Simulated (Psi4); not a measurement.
Single-point calculation of SnNH5

System: SnNH5, SMILES [NH2][SnH3].
Method: PBE0/def2-SVPD, RKS, core potentials def2 (Psi4 1.11).

The geometry comes from this level: PBE0-D4/def2-TZVP.

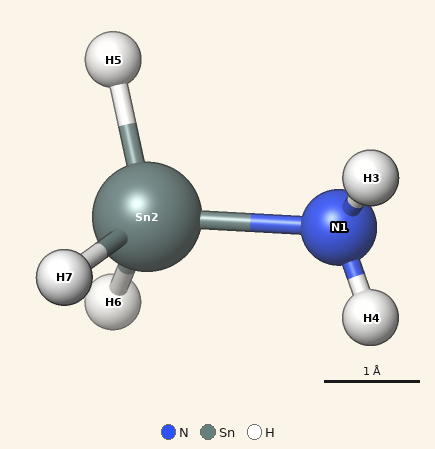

*The input geometry (ball-and-stick view, seen at a tilt; atoms are numbered from 1 in the order of the input). Sticks mark near contacts.*

Bond lengths as drawn: H–N 1.01 Å, H–Sn 1.70 to 1.72 Å and N–Sn 2.03 Å.

Input (job.py)
```python
import psi4

psi4.set_memory(1600000000)
psi4.set_num_threads(1)
psi4.core.set_output_file('run.log', False)

mol = psi4.geometry("""
0 1
N     -0.499600    -1.183300     0.116600
Sn     0.136800     0.730400    -0.135600
H     -0.001800    -1.844500    -0.466500
H     -0.413700    -1.504900     1.072700
H     -0.115800     1.092800    -1.781700
H     -0.836300     1.684400     0.888000
H      1.791700     0.957100     0.260900
symmetry c1
""")

options = {'basis': 'def2-SVPD', 'scf_type': 'df', 'guess': 'sap'}
psi4.set_options(options)

e_tot = psi4.energy("pbe0")
print('E =', round(e_tot, 9))
```

Hardware: 1 thread of AMD EPYC (Zen 5), 64 GiB of memory available, shared host.

Launch command:
```bash
python job.py
```

Output
```
=> Loading Basis Set <=

    Name: DEF2-SVPD
    Role: ORBITAL
    Keyword: BASIS

    !!!  WARNING: ECP capability is in beta. Please check occupations closely.  !!!

         ---------------------------------------------------------
                                   SCF
                              RKS Reference
                        1 Threads,   1525 MiB Core
         ---------------------------------------------------------

  ==> Geometry <==

    Molecular point group: c1
    Full point group: C1

    Geometry (in Angstrom), charge = 0, multiplicity = 1:

       Center              X                  Y                   Z               Mass
    ------------   -----------------  -----------------  -----------------  -----------------
         N           -0.570377260186    -1.697136052746     0.222057925430    14.003074004430
         SN           0.066022739814     0.216563947254    -0.030142074570   119.902201630000
         H           -0.072577260186    -2.358336052746    -0.361042074570     1.007825032230
         H           -0.484477260186    -2.018736052746     1.178157925430     1.007825032230
         H           -0.186577260186     0.578963947254    -1.676242074570     1.007825032230
         H           -0.907077260186     1.170563947254     0.993457925430     1.007825032230
         H            1.720922739814     0.443263947254     0.366357925430     1.007825032230

  Running in c1 symmetry.

  Rotational constants: A =      1.75336  B =      0.24908  C =      0.24503 [cm^-1]
  Rotational constants: A =  52564.54312  B =   7467.29527  C =   7345.79383 [MHz]
  Nuclear repulsion =   82.274392682465674

  Charge       = 0
  Multiplicity = 1
  Electrons    = 34
  Nalpha       = 17
  Nbeta        = 17

  ==> Algorithm <==

  SCF Algorithm Type is DF.
  DIIS enabled.
  MOM disabled.
  Fractional occupation disabled.
  Guess Type is SAP.
  Energy threshold   = 1.00e-06
  Density threshold  = 1.00e-06
  Integral threshold = 1.00e-12

  ==> Primary Basis <==

  Basis Set: DEF2-SVPD
    Blend: DEF2-SVPD
    Number of shells: 40
    Number of basis functions: 92
    Number of Cartesian functions: 97
    Spherical Harmonics?: true
    Max angular momentum: 2

  Core potential: DEF2-SVPD
    Number of shells: 4
    Number of ECP primitives: 18
    Number of ECP core electrons: 28
    Max angular momentum: 3

  ==> DFT Potential <==

   => LibXC <=

    Version 7.1.2

   => Composite Functional: PBE0 <=

    PBE0 Hyb-GGA Exchange-Correlation Functional

    Deriv               =              1
    GGA                 =           TRUE
    Meta                =          FALSE

    Exchange Hybrid     =           TRUE
    MP2 Hybrid          =          FALSE

   => Exchange Functionals <=

    0.7500   Perdew, Burke & Ernzerhof

   => Exact (HF) Exchange <=

    0.2500               HF

   => Correlation Functionals <=

    1.0000   Perdew, Burke & Ernzerhof

   => LibXC Density Thresholds  <==

    XC_HYB_GGA_XC_PBEH:  1.00E-15

   => Molecular Quadrature <=

    Radial Scheme          =       TREUTLER
    Pruning Scheme         =           NONE
    Nuclear Scheme         =       TREUTLER

    Blocking Scheme        =         OCTREE
    BS radius alpha        =              1
    Pruning alpha          =              1
    Radial Points          =             75
    Spherical Points       =            302
    Total Points           =         153119
    Total Blocks           =           1206
    Max Points             =            256
    Max Functions          =             92
    Weights Tolerance      =       1.00E-15

   => Loading Basis Set <=

    Name: (DEF2-SVPD AUX)
    Role: JKFIT
    Keyword: DF_BASIS_SCF

  ==> Integral Setup <==

  DFHelper Memory: AOs need 0.028 GiB; user supplied 0.748 GiB.
  SCF_SUBTYPE=INCORE selected. In-core MEM_DF algorithm will be used.
  Using in-core AOs.

  ==> MemDFJK: Density-Fitted J/K Matrices <==

    J tasked:                   Yes
    K tasked:                   Yes
    wK tasked:                   No
    Memory [MiB]:               765
    Algorithm:                 Core
    Schwarz Cutoff:           1E-12
    Mask sparsity (%):       0.0000
    Fitting Condition:        1E-10

   => Auxiliary Basis Set <=

  Basis Set: (DEF2-SVPD AUX)
    Blend: DEF2-UNIVERSAL-JKFIT
    Number of shells: 101
    Number of basis functions: 385
    Number of Cartesian functions: 502
    Spherical Harmonics?: true
    Max angular momentum: 5

  Cached 100.0% of DFT collocation blocks in 0.370 [GiB].

  Minimum eigenvalue in the overlap matrix is 5.1107593901E-04.
  Reciprocal condition number of the overlap matrix is 7.1630392857E-05.
    Using symmetric orthogonalization.

  ==> Pre-Iterations <==

  ==> SAP guess <==

   => Molecular Quadrature <=

    Radial Scheme          =       TREUTLER
    Pruning Scheme         =           NONE
    Nuclear Scheme         =       TREUTLER

    Blocking Scheme        =         OCTREE
    BS radius alpha        =              1
    Pruning alpha          =              1
    Radial Points          =             75
    Spherical Points       =            302
    Total Points           =         153119
    Total Blocks           =           1206
    Max Points             =            256
    Max Functions          =             92
    Weights Tolerance      =       1.00E-15

   -------------------------------------------------------
    Irrep   Nso     Nmo     Nalpha   Nbeta   Ndocc  Nsocc
   -------------------------------------------------------
     A         92      92      17      17      17       0
   -------------------------------------------------------
    Total      92      92      17      17      17       0
   -------------------------------------------------------

  ==> Iterations <==

                           Total Energy        Delta E     RMS |[F,P]|

   @DF-RKS iter   1:   -79.55057035308296   -7.95506e+01   2.36632e-01 ADIIS
   @DF-RKS iter   2:  -265.86216143571846   -1.86312e+02   4.16789e-02 ADIIS/DIIS
   @DF-RKS iter   3:  -258.38458258954722    7.47758e+00   4.11687e-02 ADIIS/DIIS
   @DF-RKS iter   4:  -271.31880903643332   -1.29342e+01   1.15462e-02 ADIIS/DIIS
   @DF-RKS iter   5:  -271.64804110607184   -3.29232e-01   8.48038e-03 ADIIS/DIIS
   @DF-RKS iter   6:  -271.91537463377477   -2.67334e-01   1.10240e-03 ADIIS/DIIS
   @DF-RKS iter   7:  -271.92241833995382   -7.04371e-03   3.70031e-04 ADIIS/DIIS
   @DF-RKS iter   8:  -271.92296116724748   -5.42827e-04   4.31386e-05 DIIS
   @DF-RKS iter   9:  -271.92296908291223   -7.91566e-06   5.70240e-06 DIIS
   @DF-RKS iter  10:  -271.92296930120261   -2.18290e-07   2.06608e-06 DIIS
   @DF-RKS iter  11:  -271.92296932892441   -2.77218e-08   3.50961e-07 DIIS
  Energy and wave function converged.

  ==> Post-Iterations <==

   Electrons on quadrature grid:
      Ntotal   =   33.9999995546 ; deviation = -4.454e-07

    Orbital Energies [Eh]
    ---------------------

    Doubly Occupied:

       1A    -14.374213     2A     -5.146282     3A     -3.479601
       4A     -3.478767     5A     -3.478188     6A     -1.050427
       7A     -1.045537     8A     -1.044774     9A     -1.040683
      10A     -1.040614    11A     -0.837761    12A     -0.530195
      13A     -0.482904    14A     -0.374334    15A     -0.336613
      16A     -0.335423    17A     -0.266563

    Virtual:

      18A     -0.004953    19A      0.008761    20A      0.034181
      21A      0.042729    22A      0.049890    23A      0.088799
      24A      0.098214    25A      0.104064    26A      0.118391
      27A      0.131076    28A      0.139826    29A      0.162264
      30A      0.186954    31A      0.209156    32A      0.213194
      33A      0.236455    34A      0.249114    35A      0.259222
      36A      0.259772    37A      0.277788    38A      0.295832
      39A      0.312105    40A      0.320783    41A      0.341816
      42A      0.374077    43A      0.391628    44A      0.392201
      45A      0.411387    46A      0.424275    47A      0.437244
      48A      0.442541    49A      0.478337    50A      0.485233
      51A      0.520933    52A      0.575127    53A      0.593580
      54A      0.629593    55A      0.646215    56A      0.646571
      57A      0.691461    58A      0.754108    59A      0.793473
      60A      0.880629    61A      0.904443    62A      0.969521
      63A      0.991898    64A      1.084587    65A      1.139693
      66A      1.340668    67A      1.395894    68A      1.431979
      69A      1.631775    70A      1.677760    71A      1.713445
      72A      1.733884    73A      1.759277    74A      1.760055
      75A      1.803776    76A      1.822124    77A      1.867469
      78A      1.905344    79A      1.992054    80A      2.033116
      81A      2.055029    82A      2.173862    83A      2.251818
      84A      2.620008    85A      2.659354    86A      2.829732
      87A      3.212739    88A      3.546939    89A     15.710926
      90A     15.810747    91A     16.163481    92A     52.321731

    Final Occupation by Irrep:
              A
    DOCC [    17 ]
    NA   [    17 ]
    NB   [    17 ]

  @DF-RKS Final Energy:  -271.92296932892441

   => Energetics <=

    Nuclear Repulsion Energy =             82.2743926824656739
    One-Electron Energy =                -617.3918856314223831
    Two-Electron Energy =                 283.5706462117666433
    DFT Exchange-Correlation Energy =     -20.3761225917343047
    Empirical Dispersion Energy =           0.0000000000000000
    VV10 Nonlocal Energy =                  0.0000000000000000
    Total Energy =                       -271.9229693289244096

Computation Completed

Properties will be evaluated at   0.000000,   0.000000,   0.000000 [a0]

Properties computed using the SCF density matrix

 Multipole Moments:

 ------------------------------------------------------------------------------------
     Multipole            Electronic (a.u.)      Nuclear  (a.u.)        Total (a.u.)
 ------------------------------------------------------------------------------------

 L = 1.  Multiply by 2.5417464519 to convert [e a0] to [Debye]
 Dipole X            :          5.0429589           -4.6674853            0.3754736
 Dipole Y            :         17.4774655          -17.5741238           -0.0966583
 Dipole Z            :         -2.5086942            2.6304411            0.1217469
 Magnitude           :                                                    0.4063810

 ------------------------------------------------------------------------------------

	total time  =          5 seconds =       0.08 minutes
```

Standard output
```
E = -271.922969329
```

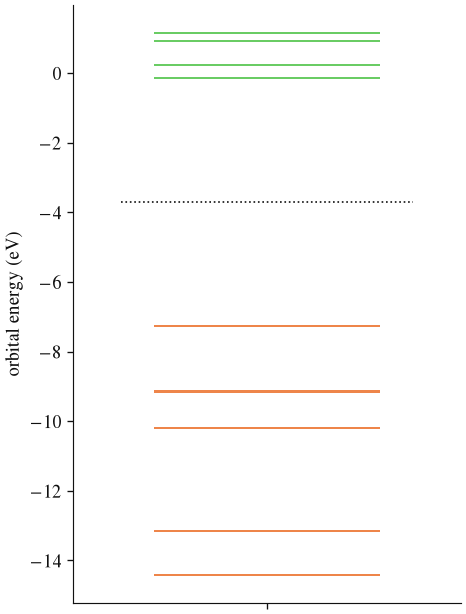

*Orbital energies near the frontier; the dotted line parts filled from empty levels, and levels within 0.02 eV of each other stand side by side.*

Highest filled −7.25 eV, lowest empty −0.13 eV, 7.12 eV apart.

Results in brief

- outcome: converged
- total energy: −271.922969 hartree
- basis functions: 92
- HOMO: −7.25 eV
- LUMO: −0.13 eV
- dipole moment: 1.03 D
- wall time: 6.3 s
- peak memory: 0.62 GiB
